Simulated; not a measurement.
**Lu3NbF: one candidate of a structure search**

The task: take a trial cell of Lu3NbF to zero force and stress.

Method: DFT PBE, scalar-relativistic, plane waves, PAW.

1 further run of the same task is left out (set aside as unsound or not needed).

### Step 1. The system as given

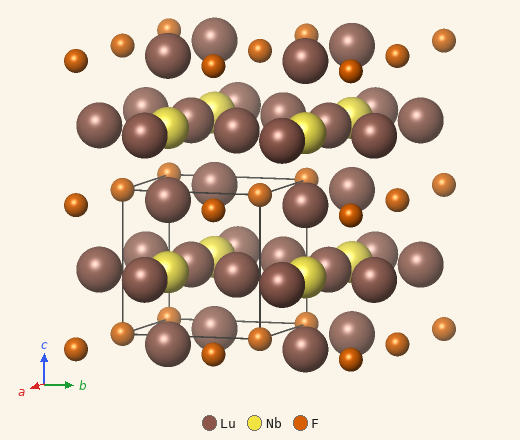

The starting structure, seen slightly off an axis (lutetium brown, niobium yellow, fluorine orange). 2×2×2 cells are drawn. Atoms on the faces are drawn again on the opposite ones.

Coordinates:

```cif
data_structure
_symmetry_space_group_name_H-M 'Pm-3m'
_symmetry_Int_Tables_number 221
_cell_length_a 4.4604
_cell_length_b 4.4604
_cell_length_c 4.4604
_cell_angle_alpha 90.000
_cell_angle_beta 90.000
_cell_angle_gamma 90.000
_cell_volume 88.74
loop_
_atom_site_label
_atom_site_type_symbol
_atom_site_symmetry_multiplicity
_atom_site_Wyckoff_symbol
_atom_site_fract_x
_atom_site_fract_y
_atom_site_fract_z
_atom_site_occupancy
Lu1 Lu 3 c 0.00000 0.50000 0.50000 1
Nb1 Nb 1 b 0.50000 0.50000 0.50000 1
F1 F 1 a 0.00000 0.00000 0.00000 1
```

The cell is invented: species swapped into a database cell of YbBPd3 (Pm-3m, No. 221), with F on the Yb sites, Nb on the B sites and Lu on the Pd sites. Its size is a rough estimate.

### Step 2. Probe: one point on a coarse mesh

Contents of input.yaml:

```yaml
crystal:
  lattice:
    - [4.46042319, 0.0, 0.0]
    - [0.0, 4.46042319, 0.0]
    - [0.0, 0.0, 4.46042319]
  atoms:
    - { symbol: Lu, position: [0.0, 0.5, 0.5] }
    - { symbol: Lu, position: [0.5, 0.0, 0.5] }
    - { symbol: Lu, position: [0.5, 0.5, 0.0] }
    - { symbol: Nb, position: [0.5, 0.5, 0.5] }
    - { symbol: F, position: [0.0, 0.0, 0.0] }
basis:
  ecutwfc: 420
kpoints:
  mp_grid: { grid: [4, 4, 4] }
hamiltonian:
  xc: pbe
scf:
  occupations: { method: gaussian, width: 0.1 }
  lower_state_search: "off"
output:
  forces: true
  stress: true
  eigenvalues: true
```

On the command line:

```bash
$ dft run input.yaml --threads 1 --pin off --max-ram 2560MiB --backend cpu --events-out ev --progress --plain --runs-dir out
```

The program printed, cut to the lines that bear on the results:

```text
[...]
SCF converged after 10 iterations
Free energy (F): -49545.597036 eV
[...]
E sigma→0 (E₀):  -49545.580682 eV
Entropy (-TS):   -0.032709 eV (-6.542 meV/atom)
Fermi energy:    17.974201 eV
[...]
--- Forces (eV/Å), atoms counted from 1 ---
  atom   1  Lu     0.00000000     0.00000000     0.00000000
  atom   2  Lu     0.00000000    -0.00000000     0.00000000
  atom   3  Lu     0.00000000     0.00000000     0.00000000
  atom   4  Nb     0.00000000    -0.00000000     0.00000000
  atom   5  F      0.00000000     0.00000000     0.00000000
[...]
--- Stress (GPa, compression-positive) ---
       61.315170       0.000000       0.000000
        0.000000      61.315170       0.000000
        0.000000       0.000000      61.315170
  P = ⅓ Tr σ = 61.3152 GPa (613.152 kbar)
--- Band table (eV; the first three rows and the last of 10) ---
[...]
```

Run time: 8.2 s. Hardware: 1 thread of Intel Xeon at 2.50GHz (Skylake/Cascade Lake), shared host; peak memory 0.4 GiB.

The probe gives pressure 61.3 GPa, largest force 0.00 eV/Å, gap on this mesh none (metal). A guess like this is first relaxed loosely on the coarse mesh.

(Part 1 of 3 ends here.)
